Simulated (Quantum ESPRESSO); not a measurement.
# Carriers in Rb3TeBr (invented, antiperovskite type), part 4 of 6

How do electrons and holes move in Rb3TeBr (invented, antiperovskite type)? Find the band edges, their curvature and the transport coefficients against doping.

Quantum ESPRESSO 7.5; DFT PBE, scalar-relativistic, plane waves, GBRV ultrasoft pseudopotentials.

So far, gap on the ground-state mesh (eV): step 2 (a first look on a coarse mesh) 1.56; step 3 (relaxing cell and atoms, occupations fixed, SCF threshold …) 1.57. The relaxed cell has a = 6.912 Å (conventional setting).

### 5. Bands over the whole zone

Transport needs the bands over the whole zone. They are solved at fixed density on 8×8×8 points, with empty bands.

The input, nscf.in:

```
 &control
  verbosity = 'high'
    calculation='nscf',
    prefix='x',
    outdir='./tmp',
    pseudo_dir='./pseudo',
 /
 &system
  nbnd = 31
    ibrav=0,
    nat=5,
    ntyp=3,
    ecutwfc=40.0,
    ecutrho=240.0,
    occupations='fixed',
 /
 &electrons
  diago_full_acc = .true.
  diago_thr_init = 1.0d-9
    conv_thr=1.0d-12,
    mixing_beta=0.7,
    electron_maxstep=100,
 /
ATOMIC_SPECIES
 Br     79.9040  Br.upf
 Te    127.6000  Te.upf
 Rb     85.4678  Rb.upf
CELL_PARAMETERS angstrom
     6.912070083    0.000000000    0.000000000
     0.000000000    6.912070083    0.000000000
     0.000000000    0.000000000    6.912070083
ATOMIC_POSITIONS crystal
 Br     0.000000000   0.000000000   0.000000000
 Te     0.500000000   0.500000000   0.500000000
 Rb     0.500000000   0.500000000   0.000000000
 Rb     0.500000000   0.000000000   0.500000000
 Rb     0.000000000   0.500000000   0.500000000
K_POINTS automatic
 8 8 8 0 0 0
```

Command:

```
> OMP_NUM_THREADS=1 mpirun -n 4 pw.x -nk 4 -in nscf.in > nscf.out
```

What it wrote:

```text
[banner, memory and clock lines left out]
Program PWSCF v.7.5

     Atomic positions and unit cell read from directory:
     ./tmp/x.save/

     Message from routine setup:
     using ibrav=0 with symmetry is DISCOURAGED, use correct ibrav instead

     G-vector sticks info

     bravais-lattice index     =            0
     lattice parameter (alat)  =      13.0619  a.u.
     unit-cell volume          =    2228.5429 (a.u.)^3
     number of atoms/cell      =            5
     number of atomic types    =            3
     number of electrons       =        40.00
     number of Kohn-Sham states=           31
     kinetic-energy cutoff     =      40.0000  Ry
     charge density cutoff     =     240.0000  Ry
     Exchange-correlation= SLA  PW   PBE  PBE
                           (   1   4   3   4   0   0   0)

     celldm(1)=  13.061919  celldm(2)=   0.000000  celldm(3)=   0.000000
     celldm(4)=   0.000000  celldm(5)=   0.000000  celldm(6)=   0.000000

     crystal axes: (cart. coord. in units of alat)
               a(1) = (   1.000000   0.000000   0.000000 )
               a(2) = (   0.000000   1.000000   0.000000 )
               a(3) = (   0.000000   0.000000   1.000000 )

     reciprocal axes: (cart. coord. in units 2 pi/alat)
               b(1) = (  1.000000  0.000000  0.000000 )
               b(2) = (  0.000000  1.000000  0.000000 )
               b(3) = (  0.000000  0.000000  1.000000 )

     PseudoPot. # 1 for Br read from file:
     ./pseudo/Br.upf
     Pseudo is Ultrasoft + core correction, Zval =  7.0
     Using radial grid of  879 points,  6 beta functions with:
                l(1) =   0
                l(2) =   0
                l(3) =   1
                l(4) =   1
                l(5) =   2
                l(6) =   2
     Q(r) pseudized with  8 coefficients,  rinner =    1.100   1.100   1.100
                                                       1.100   1.100

     PseudoPot. # 2 for Te read from file:
     ./pseudo/Te.upf
     Pseudo is Ultrasoft + core correction, Zval =  6.0
     Using radial grid of  891 points,  5 beta functions with:
                l(1) =   0
                l(2) =   0
                l(3) =   1
                l(4) =   1
                l(5) =   2
     Q(r) pseudized with  6 coefficients,  rinner =    1.800   1.800   1.800
                                                       1.800   1.800

     PseudoPot. # 3 for Rb read from file:
     ./pseudo/Rb.upf
     Pseudo is Ultrasoft + core correction, Zval =  9.0
     Using radial grid of  881 points,  6 beta functions with:
                l(1) =   0
                l(2) =   0
                l(3) =   1
                l(4) =   1
                l(5) =   2
                l(6) =   2
     Q(r) pseudized with  8 coefficients,  rinner =    1.900   1.900   1.900
                                                       1.900   1.900

     atomic species   valence    mass     pseudopotential
     Br                7.00    79.90400     Br( 1.00)
     Te                6.00   127.60000     Te( 1.00)
     Rb                9.00    85.46780     Rb( 1.00)

     48 Sym. Ops., with inversion, found

   Cartesian axes

     site n.     atom                  positions (alat units)
         1        Br     tau(   1) = (   0.0000000   0.0000000   0.0000000  )
         2        Te     tau(   2) = (   0.5000000   0.5000000   0.5000000  )
         3        Rb     tau(   3) = (   0.5000000   0.5000000   0.0000000  )
         4        Rb     tau(   4) = (   0.5000000   0.0000000   0.5000000  )
         5        Rb     tau(   5) = (   0.0000000   0.5000000   0.5000000  )

   Crystallographic axes

     site n.     atom                  positions (cryst. coord.)
         1        Br     tau(   1) = (  0.0000000  0.0000000  0.0000000  )
         2        Te     tau(   2) = (  0.5000000  0.5000000  0.5000000  )
         3        Rb     tau(   3) = (  0.5000000  0.5000000  0.0000000  )
         4        Rb     tau(   4) = (  0.5000000  0.0000000  0.5000000  )
         5        Rb     tau(   5) = (  0.0000000  0.5000000  0.5000000  )

     number of k points=    35
                       cart. coord. in units 2pi/alat
        k(    1) = (   0.0000000   0.0000000   0.0000000), wk =   0.0039062
        k(    2) = (   0.0000000   0.0000000   0.1250000), wk =   0.0234375
        k(    3) = (   0.0000000   0.0000000   0.2500000), wk =   0.0234375
        k(    4) = (   0.0000000   0.0000000   0.3750000), wk =   0.0234375
        k(    5) = (   0.0000000   0.0000000  -0.5000000), wk =   0.0117188
        k(    6) = (   0.0000000   0.1250000   0.1250000), wk =   0.0468750
        [...]

                       cryst. coord.
        k(    1) = (   0.0000000   0.0000000   0.0000000), wk =   0.0039062
        k(    2) = (   0.0000000   0.0000000   0.1250000), wk =   0.0234375
        k(    3) = (   0.0000000   0.0000000   0.2500000), wk =   0.0234375
        k(    4) = (   0.0000000   0.0000000   0.3750000), wk =   0.0234375
        k(    5) = (   0.0000000   0.0000000  -0.5000000), wk =   0.0117188
        k(    6) = (   0.0000000   0.1250000   0.1250000), wk =   0.0468750
        [...]

     Dense  grid:   140089 G-vectors     FFT dimensions: (  72,  72,  72)

     Smooth grid:    76237 G-vectors     FFT dimensions: (  54,  54,  54)

     Dynamical RAM for                 wfc:       4.50 MB

     Dynamical RAM for     wfc (w. buffer):       4.50 MB

     Dynamical RAM for           str. fact:       6.41 MB

     Dynamical RAM for           local pot:       0.00 MB

     Dynamical RAM for          nlocal pot:      12.35 MB

     Dynamical RAM for                qrad:       3.73 MB

     Dynamical RAM for          rho,v,vnew:      14.96 MB

     Dynamical RAM for           G-vectors:       8.60 MB

     Dynamical RAM for          h,s,v(r/c):       0.18 MB

     Dynamical RAM for          <psi|beta>:       0.04 MB

     Dynamical RAM for                 psi:       9.01 MB

     Dynamical RAM for                hpsi:       9.01 MB

     Dynamical RAM for                spsi:       9.01 MB

     Dynamical RAM for      wfcinit/wfcrot:       9.03 MB

     Dynamical RAM for           addusdens:     102.60 MB

     The potential is recalculated from file :
     ./tmp/x.save/charge-density

     negative rho (up, down):  2.211E-01 0.000E+00
     Starting wfcs are   38 randomized atomic wfcs

     Band Structure Calculation
     Davidson diagonalization with overlap

     Computing kpt #:     1  of     9 on this pool
     c_bands:  1 eigenvalues not converged

     Computing kpt #:     2  of     9 on this pool

     Computing kpt #:     3  of     9 on this pool

     Computing kpt #:     4  of     9 on this pool

     Computing kpt #:     5  of     9 on this pool

     Computing kpt #:     6  of     9 on this pool

     Computing kpt #:     7  of     9 on this pool

     Computing kpt #:     8  of     9 on this pool

     Computing kpt #:     9  of     9 on this pool

     ethr =  1.00E-09,  avg # of iterations = 53.9

     End of band structure calculation

          k = 0.0000 0.0000 0.0000 (  9459 PWs)   bands (ev):

   -26.1061 -26.0992 -26.0992 -12.0932 -10.2813 -10.2813 -10.2813 -10.2505
   -10.2505 -10.2505 -10.1115 -10.1115 -10.1115  -7.9018  -0.3458  -0.3458
    -0.3458   0.8517   0.8517   0.8517   2.4253   4.3291   4.3291   4.8307
     4.8307   4.8307   6.8288   6.8288   6.8288   7.0999   7.0999

          k = 0.0000 0.0000 0.1250 (  9539 PWs)   bands (ev):

   -26.1059 -26.0995 -26.0992 -12.0933 -10.2802 -10.2797 -10.2797 -10.2511
   -10.2511 -10.2507 -10.1253 -10.1125 -10.1125  -7.8736  -0.3592  -0.3457
    -0.3457   0.7234   0.8410   0.8410   2.5386   4.3601   4.3965   4.8560
     4.8784   4.8784   6.4619   6.8006   6.8006   6.9950   7.0237

          k = 0.0000 0.0000 0.2500 (  9506 PWs)   bands (ev):

   -26.1052 -26.1001 -26.0992 -12.0933 -10.2766 -10.2754 -10.2754 -10.2527
   -10.2527 -10.2510 -10.1585 -10.1151 -10.1151  -7.8060  -0.3902  -0.3454
    -0.3454   0.4531   0.8157   0.8157   2.8230   4.3380   4.5942   4.9235
     4.9984   4.9984   6.0877   6.6413   6.7367   6.7367   6.7540

          k = 0.0000 0.0000 0.3750 (  9518 PWs)   bands (ev):

   -26.1043 -26.1009 -26.0992 -12.0934 -10.2703 -10.2699 -10.2699 -10.2555
   -10.2555 -10.2514 -10.1931 -10.1178 -10.1178  -7.7387  -0.4192  -0.3451
    -0.3451   0.2177   0.7910   0.7910   3.2102   4.0827   4.8998   5.0031
     5.1271   5.1271   6.0048   6.0825   6.5291   6.6723   6.6723

     [... levels at further points cut ...]
          k =-0.5000-0.5000-0.5000 (  9568 PWs)   bands (ev):

   -26.1015 -26.1015 -26.1015 -12.0924 -10.4490 -10.2940 -10.2940 -10.2940
   -10.2226 -10.2226 -10.2226 -10.0635 -10.0635  -7.3781  -0.3811  -0.3811
    -0.3811   0.0495   0.0495   0.0495   4.7507   4.9432   4.9432   4.9432
     5.0758   5.0758   5.0758   6.4956   6.4956   6.4956   6.7148

     highest occupied, lowest unoccupied level (ev):     0.8517    2.4253

     XML data file, pseudopotentials, collected wavefunctions
```

Wall time 33 s (4 MPI ranks of Intel Xeon Platinum 8488C (Sapphire Rapids), shared host); peak memory 0.19 GiB; 2.2 min of CPU time.

This step gave:

* gap on the band mesh: 1.574 eV

### 6. Bands along a path

The levels are followed along a path through the zone.

A path through the symmetry points, for the eye.

bands.in, as its differences from nscf.in of step 5:

```diff
@@ -2,3 +2,3 @@
   verbosity = 'high'
-    calculation='nscf',
+    calculation='bands',
     prefix='x',
@@ -37,3 +37,12 @@
  Rb     0.000000000   0.500000000   0.500000000
-K_POINTS automatic
- 8 8 8 0 0 0
+K_POINTS crystal
+ 50
+   0.000000000  0.000000000  0.000000000 1
+   0.000000000  0.062500000  0.000000000 1
+   0.000000000  0.125000000  0.000000000 1
+   0.000000000  0.187500000  0.000000000 1
+   0.000000000  0.250000000  0.000000000 1
+   0.000000000  0.312500000  0.000000000 1
+   0.000000000  0.375000000  0.000000000 1
+   0.000000000  0.437500000  0.000000000 1
+      [... 42 more points cut here ...]
```

Command:

```
> OMP_NUM_THREADS=1 mpirun -n 4 pw.x -nk 4 -in bands.in > bands.out
```

What it wrote:

```text
[banner, memory and clock lines left out]
Program PWSCF v.7.5

     Atomic positions and unit cell read from directory:
     ./tmp/x.save/

     Message from routine setup:
     using ibrav=0 with symmetry is DISCOURAGED, use correct ibrav instead

     G-vector sticks info

     bravais-lattice index     =            0
     lattice parameter (alat)  =      13.0619  a.u.
     unit-cell volume          =    2228.5429 (a.u.)^3
     number of atoms/cell      =            5
     number of atomic types    =            3
     number of electrons       =        40.00
     number of Kohn-Sham states=           31
     kinetic-energy cutoff     =      40.0000  Ry
     charge density cutoff     =     240.0000  Ry
     Exchange-correlation= SLA  PW   PBE  PBE
                           (   1   4   3   4   0   0   0)

     celldm(1)=  13.061919  celldm(2)=   0.000000  celldm(3)=   0.000000
     celldm(4)=   0.000000  celldm(5)=   0.000000  celldm(6)=   0.000000

     crystal axes: (cart. coord. in units of alat)
               a(1) = (   1.000000   0.000000   0.000000 )
               a(2) = (   0.000000   1.000000   0.000000 )
               a(3) = (   0.000000   0.000000   1.000000 )

     reciprocal axes: (cart. coord. in units 2 pi/alat)
               b(1) = (  1.000000  0.000000  0.000000 )
               b(2) = (  0.000000  1.000000  0.000000 )
               b(3) = (  0.000000  0.000000  1.000000 )

     PseudoPot. # 1 for Br read from file:
     ./pseudo/Br.upf
     Pseudo is Ultrasoft + core correction, Zval =  7.0
     Using radial grid of  879 points,  6 beta functions with:
                l(1) =   0
                l(2) =   0
                l(3) =   1
                l(4) =   1
                l(5) =   2
                l(6) =   2
     Q(r) pseudized with  8 coefficients,  rinner =    1.100   1.100   1.100
                                                       1.100   1.100

     PseudoPot. # 2 for Te read from file:
     ./pseudo/Te.upf
     Pseudo is Ultrasoft + core correction, Zval =  6.0
     Using radial grid of  891 points,  5 beta functions with:
                l(1) =   0
                l(2) =   0
                l(3) =   1
                l(4) =   1
                l(5) =   2
     Q(r) pseudized with  6 coefficients,  rinner =    1.800   1.800   1.800
                                                       1.800   1.800

     PseudoPot. # 3 for Rb read from file:
     ./pseudo/Rb.upf
     Pseudo is Ultrasoft + core correction, Zval =  9.0
     Using radial grid of  881 points,  6 beta functions with:
                l(1) =   0
                l(2) =   0
                l(3) =   1
                l(4) =   1
                l(5) =   2
                l(6) =   2
     Q(r) pseudized with  8 coefficients,  rinner =    1.900   1.900   1.900
                                                       1.900   1.900

     atomic species   valence    mass     pseudopotential
     Br                7.00    79.90400     Br( 1.00)
     Te                6.00   127.60000     Te( 1.00)
     Rb                9.00    85.46780     Rb( 1.00)

     48 Sym. Ops., with inversion, found

   Cartesian axes

     site n.     atom                  positions (alat units)
         1        Br     tau(   1) = (   0.0000000   0.0000000   0.0000000  )
         2        Te     tau(   2) = (   0.5000000   0.5000000   0.5000000  )
         3        Rb     tau(   3) = (   0.5000000   0.5000000   0.0000000  )
         4        Rb     tau(   4) = (   0.5000000   0.0000000   0.5000000  )
         5        Rb     tau(   5) = (   0.0000000   0.5000000   0.5000000  )

   Crystallographic axes

     site n.     atom                  positions (cryst. coord.)
         1        Br     tau(   1) = (  0.0000000  0.0000000  0.0000000  )
         2        Te     tau(   2) = (  0.5000000  0.5000000  0.5000000  )
         3        Rb     tau(   3) = (  0.5000000  0.5000000  0.0000000  )
         4        Rb     tau(   4) = (  0.5000000  0.0000000  0.5000000  )
         5        Rb     tau(   5) = (  0.0000000  0.5000000  0.5000000  )

     number of k points=    50
                       cart. coord. in units 2pi/alat
        k(    1) = (   0.0000000   0.0000000   0.0000000), wk =   0.0400000
        k(    2) = (   0.0000000   0.0625000   0.0000000), wk =   0.0400000
        k(    3) = (   0.0000000   0.1250000   0.0000000), wk =   0.0400000
        k(    4) = (   0.0000000   0.1875000   0.0000000), wk =   0.0400000
        k(    5) = (   0.0000000   0.2500000   0.0000000), wk =   0.0400000
        k(    6) = (   0.0000000   0.3125000   0.0000000), wk =   0.0400000
        [...]

                       cryst. coord.
        k(    1) = (   0.0000000   0.0000000   0.0000000), wk =   0.0400000
        k(    2) = (   0.0000000   0.0625000   0.0000000), wk =   0.0400000
        k(    3) = (   0.0000000   0.1250000   0.0000000), wk =   0.0400000
        k(    4) = (   0.0000000   0.1875000   0.0000000), wk =   0.0400000
        k(    5) = (   0.0000000   0.2500000   0.0000000), wk =   0.0400000
        k(    6) = (   0.0000000   0.3125000   0.0000000), wk =   0.0400000
        [...]

     Dense  grid:   140089 G-vectors     FFT dimensions: (  72,  72,  72)

     Smooth grid:    76237 G-vectors     FFT dimensions: (  54,  54,  54)

     Dynamical RAM for                 wfc:       4.50 MB

     Dynamical RAM for     wfc (w. buffer):       4.50 MB

     Dynamical RAM for           str. fact:       6.41 MB

     Dynamical RAM for           local pot:       0.00 MB

     Dynamical RAM for          nlocal pot:      12.35 MB

     Dynamical RAM for                qrad:       3.73 MB

     Dynamical RAM for          rho,v,vnew:      14.96 MB

     Dynamical RAM for           G-vectors:       8.60 MB

     Dynamical RAM for          h,s,v(r/c):       0.18 MB

     Dynamical RAM for          <psi|beta>:       0.04 MB

     Dynamical RAM for                 psi:       9.01 MB

     Dynamical RAM for                hpsi:       9.01 MB

     Dynamical RAM for                spsi:       9.01 MB

     Dynamical RAM for      wfcinit/wfcrot:       9.03 MB

     Dynamical RAM for           addusdens:     102.60 MB

     The potential is recalculated from file :
     ./tmp/x.save/charge-density

     negative rho (up, down):  2.211E-01 0.000E+00
     Starting wfcs are   38 randomized atomic wfcs

     Band Structure Calculation
     Davidson diagonalization with overlap

     Computing kpt #:     1  of    13 on this pool
     c_bands:  1 eigenvalues not converged

     Computing kpt #:     2  of    13 on this pool

     Computing kpt #:     3  of    13 on this pool

     Computing kpt #:     4  of    13 on this pool

     Computing kpt #:     5  of    13 on this pool

     Computing kpt #:     6  of    13 on this pool

     Computing kpt #:     7  of    13 on this pool

     Computing kpt #:     8  of    13 on this pool

     Computing kpt #:     9  of    13 on this pool

     Computing kpt #:    10  of    13 on this pool

     Computing kpt #:    11  of    13 on this pool

     Computing kpt #:    12  of    13 on this pool

     Computing kpt #:    13  of    13 on this pool

     ethr =  1.00E-09,  avg # of iterations = 54.5

     End of band structure calculation

          k = 0.0000 0.0000 0.0000 (  9459 PWs)   bands (ev):

   -26.1061 -26.0992 -26.0992 -12.0932 -10.2813 -10.2813 -10.2813 -10.2505
   -10.2505 -10.2505 -10.1115 -10.1115 -10.1115  -7.9018  -0.3458  -0.3458
    -0.3458   0.8517   0.8517   0.8517   2.4253   4.3291   4.3291   4.8307
     4.8307   4.8307   6.8288   6.8288   6.8288   7.0999   7.0999

          k = 0.0000 0.0625 0.0000 (  9559 PWs)   bands (ev):

   -26.1060 -26.0993 -26.0992 -12.0933 -10.2811 -10.2809 -10.2809 -10.2506
   -10.2506 -10.2506 -10.1151 -10.1117 -10.1117  -7.8945  -0.3494  -0.3458
    -0.3458   0.8171   0.8489   0.8489   2.4550   4.3389   4.3460   4.8372
     4.8430   4.8430   6.6953   6.8213   6.8213   7.0751   7.0844

          k = 0.0000 0.1250 0.0000 (  9539 PWs)   bands (ev):

   -26.1059 -26.0995 -26.0992 -12.0933 -10.2802 -10.2797 -10.2797 -10.2511
   -10.2511 -10.2507 -10.1253 -10.1125 -10.1125  -7.8736  -0.3592  -0.3457
    -0.3457   0.7234   0.8410   0.8410   2.5386   4.3601   4.3965   4.8560
     4.8784   4.8784   6.4619   6.8006   6.8006   6.9950   7.0237

          k = 0.0000 0.1875 0.0000 (  9498 PWs)   bands (ev):

   -26.1056 -26.0997 -26.0992 -12.0933 -10.2788 -10.2778 -10.2778 -10.2517
   -10.2517 -10.2508 -10.1405 -10.1137 -10.1137  -7.8425  -0.3736  -0.3456
    -0.3456   0.5938   0.8293   0.8293   2.6646   4.3699   4.4798   4.8858
     4.9325   4.9325   6.2442   6.7709   6.7709   6.8792   6.8813

     [... levels at further points cut ...]
          k = 0.5000 0.5000 0.0000 (  9540 PWs)   bands (ev):

   -26.1015 -26.1015 -26.1015 -12.0932 -10.3358 -10.2930 -10.2591 -10.2591
   -10.2574 -10.2574 -10.2226 -10.1282 -10.0636  -7.5381  -0.4493  -0.4493
    -0.3473   0.1595   0.1595   0.7277   4.1704   4.3410   4.6786   4.6786
     5.2126   5.2126   6.1375   6.1375   6.1951   6.5393   6.9373

     XML data file, pseudopotentials, collected wavefunctions
```

Run time: 47 s. Hardware: 4 MPI ranks; peak memory 0.19 GiB; 3.1 min of CPU time.

Electronic bands along the path, in eV, zero at the Fermi or highest occupied level of the dense run; v1 is the highest filled band, c1 the lowest empty one:

| point | v4 | v3 | v2 | v1 | c1 | c2 | c3 | c4 |
| --- | --- | --- | --- | --- | --- | --- | --- | --- |
| Γ | -1.20 | 0.00 | 0.00 | 0.00 | 1.57 | 3.48 | 3.48 | 3.98 |
| X | -1.20 | -0.72 | -0.07 | -0.07 | 2.77 | 2.84 | 4.19 | 4.29 |
| M | -1.20 | -0.69 | -0.69 | -0.12 | 3.32 | 3.49 | 3.83 | 3.83 |
| Γ | -1.20 | 0.00 | 0.00 | 0.00 | 1.57 | 3.48 | 3.48 | 3.98 |
| R | -1.23 | -0.80 | -0.80 | -0.80 | 3.90 | 4.09 | 4.09 | 4.09 |
| X | -1.20 | -0.72 | -0.07 | -0.07 | 2.77 | 2.84 | 4.19 | 4.29 |
| jump to R | -1.23 | -0.80 | -0.80 | -0.80 | 3.90 | 4.09 | 4.09 | 4.09 |
| M | -1.20 | -0.69 | -0.69 | -0.12 | 3.32 | 3.49 | 3.83 | 3.83 |

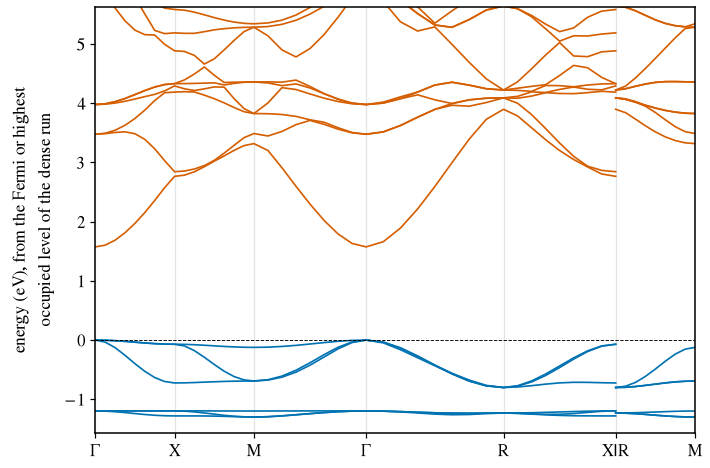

Electronic bands along the path; lines of filled and empty bands in two colours.

On this path the gap is direct, 1.57 eV, with the valence top at Γ and the conduction bottom at Γ.

(Continued in part 5 of 6.)

[Launcher and loader lines and one remark on files are left out of these logs.]

[Logs are printed without paths, hosts, clocks, repeated set-up lines and the standing remarks that a program may print on its own settings, such as how far it seeks lower states.]

[Hosts, paths, dates, database ids (printed as entryN), source tags and the programs' standing remarks are cut or masked in the printed files.]
